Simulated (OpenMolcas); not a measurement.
# CH4BNO (SMILES [H]/N=C/BO): levels of theory compared

We compute a comparison of 6 runs (B3LYP/6-31G*, PBE0/def2-SVP, TPSSh/6-311G**, CCSD(T)/3-21G, CCSD(T)/6-31G*) of CH4BNO. 

Program for the calculation: OpenMolcas 26.06.

## 1. The molecule

CH4BNO: 8 atoms, total charge 0, spin state singlet. As SMILES, `[H]/N=C/BO`. Geometry: relaxed at GFN2-xTB. This is one conformer, not always the lowest.

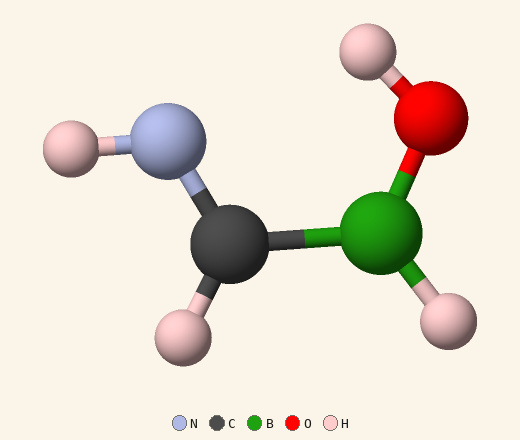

The structure, seen from a chosen angle (nitrogen light blue, carbon dark grey, boron green, oxygen red, hydrogen pink).

## 2. Energy and forces at B3LYP/6-31G(d) (spherical functions) (run 1)

coord.xyz reads:

```xyz
8

N     -0.951680     0.790230    -0.607410
C      0.069450     0.732100     0.136730
B      0.677210    -0.716530     0.413600
O      0.079610    -1.753700    -0.146540
H     -1.336870     1.719340    -0.781300
H      0.527640     1.630150     0.579770
H      1.618820    -0.900910     1.083880
H     -0.684190    -1.500680    -0.678720
```

calc.input reads:

```
* CH4BNO Kohn-Sham DFT
&GATEWAY
BasLib=$CurrDir
Coord=coord.xyz
Basis=6-31Gs
Group=NoSym
&SEWARD
GridInput
Grid=UltraFine
End of Grid
&SCF
KSDFT=B3LYP
Thresholds=1e-10 1e-07 1e-07 1e-05
PrOrbitals=1
&ALASKA
```

The basis set 6-31G* is read from a file made from the Basis Set Exchange's data (not shown).

Started as:

```sh
$ export MOLCAS_MEM=1860
$ pymolcas calc.input > calc.log
```

What it wrote:

```text
--- Start Module: gateway ---
[...]
--- Stop Module: gateway /rc=_RC_ALL_IS_WELL_ ---
[...]
      Basis functions           64
[...]
--- Start Module: scf ---
[...]
       Convergence after  15 Iterations
[...]
::    Total KS-DFT energy                            -195.3520088288
[...]
      Total spin, S                                     0.0000000000
[...]
      Total electronic charge=   30.000000
      Total            charge=   -0.000000
[...]
      Dipole Moment (debye):
      Origin of the operator (angstrom)=   -0.0638   -0.2653   -0.0780
                   X= -5.1646E-01               Y=  2.0527E+00               Z= -1.3858E-01           Total=  2.1212E+00
      Quadrupole Moment (debye*angstrom):
[...]
--- Stop Module: scf /rc=_RC_ALL_IS_WELL_ ---
[...]
--- Start Module: alaska ---
[...]
 *              Molecular gradients               *
 **************************************************
  Irreducible representation: a
 ------------------------------------------------------------------------------------------
                              X                       Y                       Z
 ------------------------------------------------------------------------------------------
  N1                1.98503912793910E-02    1.14105505011433E-02    1.59566428742561E-02
  C2               -1.69093499192687E-02   -4.54896096870083E-03   -1.30024325174620E-02
  B3                2.44466220120465E-03   -2.00421295379178E-02   -5.64799127777071E-04
  O4               -6.76840467594642E-04    2.65088134147362E-02    2.63326886879334E-03
  H5               -2.59214659407858E-03   -5.55837893453726E-03   -2.56340607819949E-03
  H6               -3.65586869454981E-04   -1.49859397430063E-03   -4.21708794926756E-04
  H7               -1.04921338860722E-02    2.48860894099201E-03   -7.41971598388980E-03
  H8                8.74100425587310E-03   -8.75990944147995E-03    5.38215075919313E-03
[...]
--- Stop Module: alaska /rc=_RC_ALL_IS_WELL_ ---
[...]
```

Wall time 23 s (1 thread of Arm Neoverse V2, shared host); peak memory 0.4 GiB.

## 3. Energy and gradient at B3LYP/6-31G(d) (Cartesian functions) (run 2)

input.xyz reads:

```xyz
8

N     -0.951680     0.790230    -0.607410
C      0.069450     0.732100     0.136730
B      0.677210    -0.716530     0.413600
O      0.079610    -1.753700    -0.146540
H     -1.336870     1.719340    -0.781300
H      0.527640     1.630150     0.579770
H      1.618820    -0.900910     1.083880
H     -0.684190    -1.500680    -0.678720
```

run.inp reads:

```
&GATEWAY
  BasLib = $CurrDir
  Coord = input.xyz
  Basis = 6-31Gs
  Group = NoSym

&SEWARD
  GridInput
  Grid=UltraFine
  End of Grid

&SCF
  KSDFT = B3LYP
  Thresholds = 1e-10 1e-07 1e-07 1e-05
  PrOrbitals = 1 2

&ALASKA
```

The basis set 6-31G* is read from a file made from the Basis Set Exchange's data (not shown).

Started as:

```sh
$ export MOLCAS_MEM=1860
$ pymolcas run.inp > run.log
```

What it wrote:

```text
--- Start Module: gateway ---
[...]
--- Stop Module: gateway /rc=_RC_ALL_IS_WELL_ ---
[...]
      Basis functions           68
[...]
--- Start Module: scf ---
[...]
       Convergence after  15 Iterations
[...]
::    Total KS-DFT energy                            -195.3558820844
[...]
      Total spin, S                                     0.0000000000
[...]
      Total electronic charge=   30.000000
      Total            charge=   -0.000000
[...]
      Dipole Moment (debye):
      Origin of the operator (angstrom)=   -0.0638   -0.2653   -0.0780
                   X= -5.0716E-01               Y=  2.0616E+00               Z= -1.3070E-01           Total=  2.1270E+00
      Quadrupole Moment (debye*angstrom):
[...]
--- Stop Module: scf /rc=_RC_ALL_IS_WELL_ ---
[...]
--- Start Module: alaska ---
[...]
 *              Molecular gradients               *
 **************************************************
  Irreducible representation: a
 ------------------------------------------------------------------------------------------
                              X                       Y                       Z
 ------------------------------------------------------------------------------------------
  N1                1.95891099131469E-02    1.19089281268783E-02    1.58232920150407E-02
  C2               -1.65868739118382E-02   -4.76768426375784E-03   -1.27911418959901E-02
  B3                2.51298302235181E-03   -1.99103367855504E-02   -4.98705397378174E-04
  O4               -6.38168716912246E-04    2.64561026776171E-02    2.65518705471024E-03
  H5               -2.63699785222893E-03   -5.93690491670795E-03   -2.64096658809077E-03
  H6               -3.81287176687728E-04   -1.51044441117154E-03   -4.34726079817205E-04
  H7               -1.04698629852029E-02    2.45008341835956E-03   -7.40792398420087E-03
  H8                8.61109770737034E-03   -8.68974384568316E-03    5.29498487579083E-03
[...]
--- Stop Module: alaska /rc=_RC_ALL_IS_WELL_ ---
[...]
```

It took 24 s on 1 thread of Arm Neoverse V2, shared host; peak memory 0.41 GiB.

Runs 3 to 5 aren't shown in full; the table further down has their settings and results.

## 4. A single-point energy at CCSD(T)/6-31G(d) (spherical functions) (run 6)

coord.xyz is that of step 2.

calc.inp reads:

```
>>> EXPORT MOLCAS_PRINT=2
&GATEWAY
BasLib=$CurrDir
Coord=coord.xyz
Basis=6-31Gs
Group=NoSym
&SEWARD
&SCF
Thresholds=1e-10 1e-07 1e-07 1e-05
PrOrbitals=1 2
&RASSCF
FileOrb=$Project.ScfOrb
Spin=1
Nactel=0 0 0
Inactive=15
Ras2=0
OutOrbitals=Canonical
OrbListing=Nothing
&MOTRA
JobIph
Frozen=4
&CCSDT
CCT
Triples=2
Iterations=80
Accuracy=1e-08
Extrapolation=5 4
```

The basis set 6-31G* is read from a file made from the Basis Set Exchange's data (not shown).

Started as:

```sh
$ export MOLCAS_MEM=1860
$ pymolcas calc.inp > calc.log
```

What it wrote:

```text
--- Start Module: gateway ---
[...]
--- Stop Module: gateway /rc=_RC_ALL_IS_WELL_ ---
[...]
      Basis functions           64
[...]
       Convergence after  14 Iterations
[...]
::    Total SCF energy                               -194.2120034797
[...]
      Total spin, S                                     0.0000000000
[...]
      Number of active orbitals                  0
[...]
      Spin quantum number                      0.0
[...]
      Active orbitals                            0
[...]
      Number of CSFs                             1
[...]
      Number of root(s) required                 1
[...]
      Convergence after  4 iterations
[...]
      Natural orbitals and occupation numbers for root  1
      ************************************************************************************************************************
      *                                                    Final results                                                     *
      ************************************************************************************************************************
[...]
::    RASSCF root number  1 Total energy:   -194.21200348
[...]
      Total electronic charge=   30.000000
      Total            charge=   -0.000000
[...]
      Dipole Moment (debye):
      Origin of the operator (angstrom)=   -0.0638   -0.2653   -0.0780
                   X= -2.4749E-01               Y=  2.4031E+00               Z=  1.0008E-01           Total=  2.4179E+00
      Quadrupole Moment (debye*angstrom):
[...]
--- Start Module: motra ---
[...]
      *** WARNING: Default frozen orbitals is overwritten by user input.
      *** Default values:   4
[...]
--- Stop Module: motra /rc=_RC_ALL_IS_WELL_ ---
--- Start Module: ccsdt ---
[...]
      Convergence after                    16  Iterations
      Total energy (diff) :    -194.77338799       0.00000001
[...]
 METHOD                       : CCSD+T(CCSD)+<T3(1)WT1> = CCSD(T)
[...]
       CCSD     =      -194.7733879916347
[...]
--- Stop Module: ccsdt /rc=_RC_ALL_IS_WELL_ ---
[...]
```

Wall time 20 s (1 thread of Arm Neoverse V2, shared host); peak memory 0.4 GiB.

## 5. The series

```
run                                 level  Cartesian functions      task  energy (Eh)  dipole moment (D) of the reference  HOMO energy (eV)  LUMO energy (eV)  wall time
  1    B3LYP/6-31G* (spherical functions)                   no  gradient  -195.352009                                2.12             -7.13             -1.51       23 s
  2    B3LYP/6-31G* (Cartesian functions)                  yes  gradient  -195.355882                                2.13             -7.14             -1.52       24 s
  3                         PBE0/def2-SVP                   no  gradient  -194.983469                                2.17             -7.46             -1.50       27 s
  4                        TPSSh/6-311G**                   no  gradient  -195.419077                                2.09             -6.79             -2.04       62 s
  5                         CCSD(T)/3-21G                   no    energy  -193.533987                                2.80            -11.06              2.79      5.7 s
  6  CCSD(T)/6-31G* (spherical functions)                   no    energy  -194.789710                                2.42            -11.23              2.69       20 s
```

## 6. Summary of results

| quantity | value |
| --- | --- |
| run 6: total energy | -194.78971 Eh |
| run 6: dipole moment (mean-field density) | 2.42 D |
| run 6: HOMO energy (Hartree–Fock orbitals) | -11.23 eV |
| run 6: LUMO energy (Hartree–Fock orbitals) | 2.69 eV |
| run 6: HOMO–LUMO gap (Hartree–Fock orbitals) | 13.92 eV |
| run 6: correlation energy (4 core orbitals frozen) | -577.7 mEh |
| run 6: (T) correction | -16.32 mEh |

Over runs 1, 2, 3, 4 the dipole moment (its size) runs from 2.09 D (TPSSh/6-311G**) to 2.17 D (PBE0/def2-SVP). The two ends differ in method and basis. Over runs 1, 2, 3, 4 the HOMO–LUMO gap runs from 4.75 eV (TPSSh/6-311G**) to 5.96 eV (PBE0/def2-SVP). Totals of different functionals can't be ranked against each other. All runs together took 2.7 min, the longest 62 s.
